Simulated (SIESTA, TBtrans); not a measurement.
# 1,7-heptanediamine between adatoms on two Ag(111) faces, 3 x 3 cell: electron transport

Aim: how much does the transmission of 1,7-heptanediamine between adatoms on two Ag(111) faces, 3 x 3 cell hang on the level of theory, and what does each level cost? The current runs along the third cell vector; the first and last atoms are layers of the leads.

Calculated with SIESTA 5.4.2 and TBtrans 5.4.2; PBE, numerical atomic orbitals (DZP), PseudoDojo norm-conserving files converted to PSML; other levels are named step by step, in the first sound run; inputs show where later runs differ.

## 1. The structure

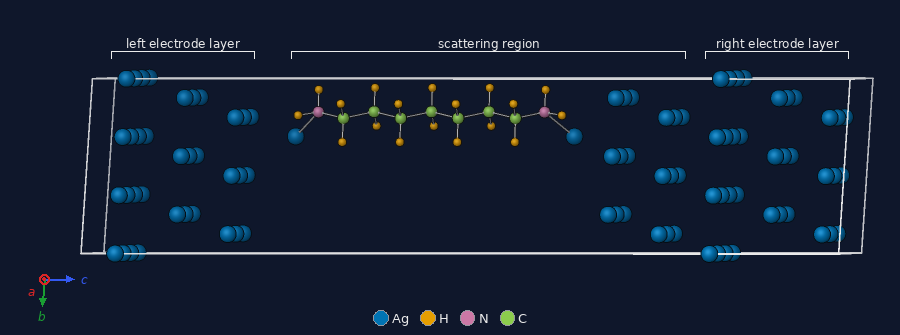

Start, viewed from the side, with the c axis across the page; silver blue, hydrogen orange, nitrogen pink, carbon green. Some periodic images of atoms are drawn too.

The cell holds 101 atoms: 74 Ag, 18 H, 2 N and 7 C. Cell: a = 8.803 Å, b = 8.803 Å, c = 33.349 Å, α = 90.0°, β = 90.0°, γ = 60.0°. Regions: left electrode layer, 27 atoms (27 Ag); scattering region, 47 atoms (20 Ag, 18 H, 2 N and 7 C); right electrode layer, 27 atoms (27 Ag). The structure's axis is c.

## 2. The electrode

First the electrode alone: a periodic run of one principal layer, saved for the self-energies. Its Fermi level is the reference for all that follows.

File ELEC.fdf:

```
SystemLabel ELEC
NumberOfAtoms 27
NumberOfSpecies 4
%block ChemicalSpeciesLabel
  1 47 Ag
  2 1 H
  3 7 N
  4 6 C
%endblock ChemicalSpeciesLabel
LatticeConstant 1.0 Ang
%block LatticeVectors
  8.803479 0.000000 0.000000
  4.401740 7.624037 0.000000
  0.000000 0.000000 7.188011
%endblock LatticeVectors
AtomicCoordinatesFormat Ang
%block AtomicCoordinatesAndAtomicSpecies
  0.000000 0.000000 1.198002 1
  1.467247 2.541346 1.198002 1
  2.934493 5.082691 1.198002 1
  2.934493 0.000000 1.198002 1
  4.401740 2.541346 1.198002 1
  5.868986 5.082691 1.198002 1
  5.868986 0.000000 1.198002 1
  7.336233 2.541346 1.198002 1
  8.803479 5.082691 1.198002 1
  1.467247 0.847115 3.594005 1
  2.934493 3.388461 3.594005 1
  4.401740 5.929806 3.594005 1
  4.401740 0.847115 3.594005 1
  5.868986 3.388461 3.594005 1
  7.336233 5.929806 3.594005 1
  7.336233 0.847115 3.594005 1
  8.803479 3.388461 3.594005 1
  10.270726 5.929806 3.594005 1
  2.934493 1.694230 5.990009 1
  4.401740 4.235576 5.990009 1
  5.868986 6.776922 5.990009 1
  5.868986 1.694230 5.990009 1
  7.336233 4.235576 5.990009 1
  8.803479 6.776922 5.990009 1
  8.803479 1.694230 5.990009 1
  10.270726 4.235576 5.990009 1
  11.737973 6.776922 5.990009 1
%endblock AtomicCoordinatesAndAtomicSpecies
XC.Functional GGA
XC.Authors PBE
PAO.BasisSize DZP
PAO.EnergyShift 0.01 Ry
PAO.SplitNorm 0.15
Mesh.Cutoff 300 Ry
ElectronicTemperature 300 K
Spin non-polarized
MaxSCFIterations 200
SCF.MustConverge true
SCF.DM.Tolerance 0.0001
SCF.H.Tolerance 0.001 eV
SCF.Mixer.Method Pulay
SCF.Mixer.Weight 0.05
SCF.Mixer.History 10
WriteMullikenPop 1
%block kgrid.MonkhorstPack
  4 0 0 0.0
  0 4 0 0.0
  0 0 14 0.0
%endblock kgrid.MonkhorstPack
Diag.ParallelOverK true
TS.HS.Save true
TS.DE.Save true
```

Command:

```sh
$ OMP_NUM_THREADS=1 mpirun -n 4 siesta ELEC.fdf > dzp.lead.out
```

What it wrote:

```text
[set-up: chosen lines alone; mixer, timer, moment and ruler lines and repeats of a warning are left out throughout]
                           *  WELCOME TO SIESTA  *
reinit: Reading from file ELEC.fdf
reinit: System Label: ELEC
Semicore shell(s) with  8 electrons included in the valence for Ag
%block PAO.Basis                 # Define Basis set
# WARNING: This information might be incomplete!
Ag                    5                    # Species label, number of l-shells
 n=4   0   1                         # n, l, Nzeta
   2.481
   1.000
 n=5   0   2                         # n, l, Nzeta
   6.899      5.057
   1.000      1.000
 n=4   1   1                         # n, l, Nzeta
   2.799
   1.000
 n=5   1   1                         # n, l, Nzeta
   6.899
   1.000
 n=4   2   2                         # n, l, Nzeta
   4.369      2.859
   1.000      1.000
H                     1                    # Species label, number of l-shells
 n=1   0   2 P   1                   # n, l, Nzeta, Polarization, NzetaPol
   5.233      3.529
   1.000      1.000
N                     2                    # Species label, number of l-shells
 n=2   0   2                         # n, l, Nzeta
   3.944      2.617
   1.000      1.000
 n=2   1   2 P   1                   # n, l, Nzeta, Polarization, NzetaPol
   4.781      3.167
   1.000      1.000
C                     2                    # Species label, number of l-shells
 n=2   0   2                         # n, l, Nzeta
   4.484      3.048
   1.000      1.000
 n=2   1   2 P   1                   # n, l, Nzeta, Polarization, NzetaPol
   5.436      3.692
   1.000      1.000
%endblock PAO.Basis
siesta: System type = bulk
initatomlists: Number of atoms, orbitals, and projectors:     27   513   486
redata: Spin configuration                          = none
redata: Mesh Cutoff                                 =   300.0000 Ry
redata: Max. number of SCF Iter                     =      200
Total number of electrons:   513.000000
siesta: k-grid: Number of k-points = 124
Attempting to read DM from file... Failed...
InitMesh: MESH = 80 x 80 x 80 = 512000
InitMesh: Mesh cutoff (required, used) =   300.000   304.307 Ry
[...]
iscf     Eharris(eV)        E_KS(eV)     FreeEng(eV)     dDmax    Ef(eV) dHmax(eV)
   scf:    1  -113490.565875  -113745.618440  -113745.649435  1.348022 -0.297098 13.178174
   scf:    2  -113805.697556  -113776.402148  -113776.429176  0.179112 -0.591926 11.364503
   scf:    3  -113899.575202  -113862.555755  -113862.575994  0.856487 -1.971207  0.553340
   scf:    4  -113860.385913  -113861.917160  -113861.936144  0.086342 -2.135442  0.998145
   scf:    5  -113863.091012  -113862.679630  -113862.700105  0.110017 -2.174027  0.153394
   scf:    6  -113862.673597  -113862.686042  -113862.706696  0.010924 -2.133110  0.087579
   scf:    7  -113862.690194  -113862.688203  -113862.708831  0.001418 -2.135108  0.066568
   scf:    8  -113862.689049  -113862.688631  -113862.709251  0.000418 -2.135389  0.061892
   scf:    9  -113862.692566  -113862.691309  -113862.711844  0.004404 -2.140502  0.002540
mix: Pulay -- inversion failed, > SVD [rank/size] 3 / 8
   scf:   10  -113862.691317  -113862.691313  -113862.711847  0.000055 -2.140695  0.001316
   scf:   11  -113862.691314  -113862.691314  -113862.711848  0.000016 -2.140700  0.001166
   scf:   12  -113862.691315  -113862.691314  -113862.711848  0.000016 -2.140686  0.001101
   scf:   13  -113862.691320  -113862.691317  -113862.711849  0.000111 -2.140726  0.000035
   scf:   14  -113862.691317  -113862.691317  -113862.711849  0.000001 -2.140726  0.000032
SCF Convergence by DM+H criterion
max |DM_out - DM_in|         :     0.0000005814
max |H_out - H_in|      (eV) :     0.0000322495
SCF cycle converged after 14 iterations
[...]
siesta: E_KS(eV) =          -113862.6913
[...]
Max    0.004769    constrained
[...]
siesta: Final energy (eV):
siesta:  Band Struct. =  -16264.603483
siesta:       Kinetic =   38908.232944
siesta:       Hartree =   26826.377170
siesta:         Edftu =       0.000000
siesta:       Eso     =       0.000000
siesta:    Ext. field =       0.000000
siesta:         Exch. =  -16076.765869
siesta:         Corr. =    -930.700429
siesta:     Bulk bias =       0.000000
siesta:   Exch.-corr. =  -17007.466298
siesta:  Ion-electron =  -94591.331994
siesta:       Ion-ion =  -67998.503140
siesta:       Ekinion =       0.000000
siesta: D3 dispersion =       0.000000
siesta:         Total = -113862.691317
siesta:         Fermi =      -2.140726
[...]
WARNING: BASIS_ENTHALPY and BASIS_HARRIS_ENTHALPY files are deprecated. They will be removed in future releases.
[...]
Mulliken Atomic Populations:
Atom #   charge [q] valence [e]  Species
     1    -0.000018   19.000018  Ag
     2    -0.000019   19.000019  Ag
     3    -0.000019   19.000019  Ag
     4    -0.000019   19.000019  Ag
     5     0.000092   18.999908  Ag
     6    -0.000019   19.000019  Ag
     7    -0.000019   19.000019  Ag
     8    -0.000019   19.000019  Ag
     9     0.000123   18.999877  Ag
    10    -0.000256   19.000256  Ag
    11     0.000174   18.999826  Ag
    12    -0.000256   19.000256  Ag
    13     0.000174   18.999826  Ag
    14     0.000174   18.999826  Ag
    15     0.000075   18.999925  Ag
    16    -0.000256   19.000256  Ag
    17     0.000075   18.999925  Ag
    18     0.000075   18.999925  Ag
    19     0.000029   18.999971  Ag
    20     0.000029   18.999971  Ag
    21    -0.000067   19.000067  Ag
    22     0.000029   18.999971  Ag
    23     0.000018   18.999982  Ag
    24     0.000018   18.999982  Ag
    25    -0.000067   19.000067  Ag
    26     0.000018   18.999982  Ag
    27    -0.000067   19.000067  Ag
--------------------
 Total    -0.000000
[...]
Job completed
Job completed
```

The job ended after 4.1 min (4 MPI ranks of Arm Neoverse V1, shared host; peak memory 1.1 GiB).

This step gave:

| Item | Value |
| --- | --- |
| free energy | -113862.7118 eV |
| Fermi energy | -2.141 eV |
| orbitals | 513 |
| largest coupling past the next principal layer | 0 eV |

SIESTA lists orbital radii in bohr. The longest on the lead's atoms, 6.90 bohr, is 3.65 Å, so two such orbitals overlap up to 7.30 Å; the nearest atoms of layers two apart are 9.73 Å apart. The projectors of the pseudopotentials let the Hamiltonian reach a little farther than the overlap.

The open system couples each principal layer to its neighbours alone. The stored Hamiltonian has no element past the next layer.

## 3. Self-consistent junction, 0 V, case PBE, DZP

This step: PBE, numerical atomic orbitals (DZP), PseudoDojo norm-conserving files converted to PSML; periodic run of the junction (SIESTA 5.4.2).

The junction runs as a periodic cell, and its Hamiltonian is saved for the transmission.

File DEV.fdf:

```
SystemLabel DEV
NumberOfAtoms 101
NumberOfSpecies 4
%block ChemicalSpeciesLabel
  1 47 Ag
  2 1 H
  3 7 N
  4 6 C
%endblock ChemicalSpeciesLabel
LatticeConstant 1.0 Ang
%block LatticeVectors
  8.803479 0.000000 0.000000
  4.401740 7.624037 0.000000
  0.000000 0.000000 33.348752
%endblock LatticeVectors
AtomicCoordinatesFormat Ang
%block AtomicCoordinatesAndAtomicSpecies
  0.000000 0.000000 1.198002 1
  1.467247 2.541346 1.198002 1
  2.934493 5.082691 1.198002 1
  2.934493 0.000000 1.198002 1
  4.401740 2.541346 1.198002 1
  5.868986 5.082691 1.198002 1
  5.868986 0.000000 1.198002 1
  7.336233 2.541346 1.198002 1
  8.803479 5.082691 1.198002 1
  1.467247 0.847115 3.594005 1
  2.934493 3.388461 3.594005 1
  4.401740 5.929806 3.594005 1
  4.401740 0.847115 3.594005 1
  5.868986 3.388461 3.594005 1
  7.336233 5.929806 3.594005 1
  7.336233 0.847115 3.594005 1
  8.803479 3.388461 3.594005 1
  10.270726 5.929806 3.594005 1
  2.934493 1.694230 5.990009 1
  4.401740 4.235576 5.990009 1
  5.868986 6.776922 5.990009 1
  5.868986 1.694230 5.990009 1
  7.336233 4.235576 5.990009 1
  8.803479 6.776922 5.990009 1
  8.803479 1.694230 5.990009 1
  10.270726 4.235576 5.990009 1
  11.737973 6.776922 5.990009 1
  4.401740 2.541346 8.146412 1
  6.364449 1.608120 8.470857 2
  5.502290 0.490288 9.287822 2
[... 65 atom lines left out ...]
  5.868986 1.694230 32.150751 1
  7.336233 4.235576 32.150751 1
  8.803479 6.776922 32.150751 1
  8.803479 1.694230 32.150751 1
  10.270726 4.235576 32.150751 1
  11.737973 6.776922 32.150751 1
%endblock AtomicCoordinatesAndAtomicSpecies
XC.Functional GGA
XC.Authors PBE
PAO.BasisSize DZP
PAO.EnergyShift 0.01 Ry
PAO.SplitNorm 0.15
Mesh.Cutoff 300 Ry
ElectronicTemperature 300 K
Spin non-polarized
MaxSCFIterations 200
SCF.MustConverge true
SCF.DM.Tolerance 0.0001
SCF.H.Tolerance 0.001 eV
SCF.Mixer.Method Pulay
SCF.Mixer.Weight 0.05
SCF.Mixer.History 10
WriteMullikenPop 1
%block kgrid.MonkhorstPack
  4 0 0 0.0
  0 4 0 0.0
  0 0 2 0.0
%endblock kgrid.MonkhorstPack
%block TS.Elecs
  Left
  Right
%endblock TS.Elecs
%block TS.Elec.Left
  HS ELEC.TSHS
  chemical-potential Left
  semi-inf-direction -A3
  electrode-position 1
  bulk false
  Eta 0.0001 eV
  Out-of-core true
  tbt.Out-of-core false
%endblock TS.Elec.Left
%block TS.Elec.Right
  HS ELEC.TSHS
  chemical-potential Right
  semi-inf-direction +A3
  electrode-position end -1
  bulk false
  Eta 0.0001 eV
  Out-of-core true
  tbt.Out-of-core false
%endblock TS.Elec.Right
%block TS.ChemPots
  Left
  Right
%endblock TS.ChemPots
%block TS.ChemPot.Left
  mu V/2
  contour.eq
    begin
      C-Left
      T-Left
    end
%endblock TS.ChemPot.Left
%block TS.Contour.C-Left
  part circle
  from -110.0 eV + V/2 to -10 kT + V/2
  points 40
  method g-legendre
%endblock TS.Contour.C-Left
%block TS.Contour.T-Left
  part tail
  from prev to inf
  points 10
  method g-fermi
%endblock TS.Contour.T-Left
%block TS.ChemPot.Right
  mu -V/2
  contour.eq
    begin
      C-Right
      T-Right
    end
%endblock TS.ChemPot.Right
%block TS.Contour.C-Right
  part circle
  from -110.0 eV - V/2 to -10 kT - V/2
  points 40
  method g-legendre
%endblock TS.Contour.C-Right
%block TS.Contour.T-Right
  part tail
  from prev to inf
  points 10
  method g-fermi
%endblock TS.Contour.T-Right
TS.Elecs.Neglect.Principal true
TS.Contours.Eq.Pole 2.5 eV
%block TS.Contours.nEq
  neq
%endblock TS.Contours.nEq
%block TS.Contour.nEq.neq
  part line
  from -|V|/2 - 5 kT to |V|/2 + 5 kT
  delta 0.02 eV
  method mid-rule
%endblock TS.Contour.nEq.neq
SaveElectrostaticPotential true
DM.UseSaveDM true
SolutionMethod diagon
TS.HS.Save true
```

Command:

```sh
$ OMP_NUM_THREADS=1 mpirun -n 4 siesta DEV.fdf > dzp.scf0.out
```

What it wrote:

```text
[set-up: chosen lines alone; mixer, timer, moment and ruler lines and repeats of a warning are left out throughout]
                           *  WELCOME TO SIESTA  *
reinit: Reading from file DEV.fdf
reinit: System Label: DEV
Semicore shell(s) with  8 electrons included in the valence for Ag
# WARNING: This information might be incomplete!
siesta: System type = bulk
initatomlists: Number of atoms, orbitals, and projectors:    101  1613  1494
redata: Spin configuration                          = none
redata: Mesh Cutoff                                 =   300.0000 Ry
redata: Max. number of SCF Iter                     =      200
Total number of electrons:  1462.000000
siesta: k-grid: Number of k-points = 23
Attempting to read DM from file... Failed...
InitMesh: MESH = 80 x 80 x 360 = 2304000
InitMesh: Mesh cutoff (required, used) =   300.000   304.307 Ry
[...]
iscf     Eharris(eV)        E_KS(eV)     FreeEng(eV)     dDmax    Ef(eV) dHmax(eV)
   scf:    1  -312723.159003  -313622.985950  -313623.052533  1.912118 -0.491481 38.975761
   scf:    2  -313524.288759  -313719.181366  -313719.251227  0.552079 -1.322252 30.398186
   scf:    3  -313830.633397  -313843.152354  -313843.271304  0.134042 -1.295496 19.801932
   scf:    4  -314079.229050  -313975.517403  -313975.589201  0.378739 -1.994467 11.768441
   scf:    5  -314013.248671  -313997.215399  -313997.283073  0.082362 -2.108599  9.020583
   scf:    6  -314080.110021  -314052.414367  -314052.507096  0.386731 -2.674461  2.867202
   scf:    7  -314053.755703  -314053.131295  -314053.222481  0.009095 -2.650065  1.953109
   scf:    8  -314055.404810  -314054.960511  -314055.036960  0.059422 -2.503903  1.204034
   scf:    9  -314055.262336  -314055.178912  -314055.254291  0.007440 -2.516506  0.357577
   scf:   10  -314055.057204  -314055.205733  -314055.282737  0.016318 -2.520948  0.862627
   scf:   11  -314055.318291  -314055.296467  -314055.373375  0.012691 -2.488767  0.180614
   scf:   12  -314055.257121  -314055.288037  -314055.363649  0.015229 -2.450498  0.358998
   scf:   13  -314055.315593  -314055.312460  -314055.388710  0.007250 -2.465432  0.084322
   scf:   14  -314055.311782  -314055.312907  -314055.388912  0.001141 -2.464079  0.088689
   scf:   15  -314055.314569  -314055.314255  -314055.390256  0.003559 -2.462219  0.018222
   scf:   16  -314055.314573  -314055.314429  -314055.390404  0.000711 -2.462530  0.011459
   scf:   17  -314055.314624  -314055.314528  -314055.390477  0.000565 -2.463073  0.006548
   scf:   18  -314055.314915  -314055.314725  -314055.390602  0.001433 -2.464011  0.004950
   scf:   19  -314055.314804  -314055.314764  -314055.390623  0.000462 -2.464430  0.003133
   scf:   20  -314055.314827  -314055.314797  -314055.390639  0.000669 -2.465108  0.002450
   scf:   21  -314055.314809  -314055.314803  -314055.390641  0.000100 -2.465203  0.002218
   scf:   22  -314055.314847  -314055.314825  -314055.390646  0.000338 -2.465430  0.000976
   scf:   23  -314055.314827  -314055.314826  -314055.390647  0.000059 -2.465477  0.000760
SCF Convergence by DM+H criterion
max |DM_out - DM_in|         :     0.0000592122
max |H_out - H_in|      (eV) :     0.0007597310
SCF cycle converged after 23 iterations
[...]
siesta: E_KS(eV) =          -314055.3148
[...]
Max    1.467744    constrained
[...]
[... cut ...]
[...]
siesta: Final energy (eV):
siesta:  Band Struct. =  -45651.227746
siesta:       Kinetic =  108132.236229
siesta:       Hartree = 1162866.252388
siesta:         Edftu =       0.000000
siesta:       Eso     =       0.000000
siesta:    Ext. field =       0.000000
siesta:         Exch. =  -44756.443149
siesta:         Corr. =   -2605.901557
siesta:     Bulk bias =       0.000000
siesta:   Exch.-corr. =  -47362.344706
siesta:  Ion-electron =-2439648.838435
siesta:       Ion-ion =  901957.379698
siesta:       Ekinion =       0.000000
siesta: D3 dispersion =       0.000000
siesta:         Total = -314055.314826
siesta:         Fermi =      -2.465477
[...]
WARNING: BASIS_ENTHALPY and BASIS_HARRIS_ENTHALPY files are deprecated. They will be removed in future releases.
[...]
dhscf: Vacuum level (max, mean) =    0.717517    0.065084 eV
[...]
Job completed
Job completed
```

Wall time 44 min (4 MPI ranks); peak memory 1.9 GiB.

Numbers from this step:

- free energy: -314055.3906 eV
- Fermi energy: -2.465 eV
- orbitals: 1613

This run is periodic; the leads' self-energies come in only at the next step. The largest force on an atom between the electrode layers is 2.0 eV/Å, so this geometry lies well off its minimum at this level.

(Continued in part 2 of 2.)

[Logs are printed without paths, hosts, clocks, repeated set-up lines and the standing remarks that a program may print on its own settings, such as how far it seeks lower states.]

[Hosts, paths, dates, database ids (printed as entryN), source tags and the programs' standing remarks are cut or masked in the printed files.]

[The hand estimate by Mott's formula is printed only where it lies within 25 % of the full integral.]
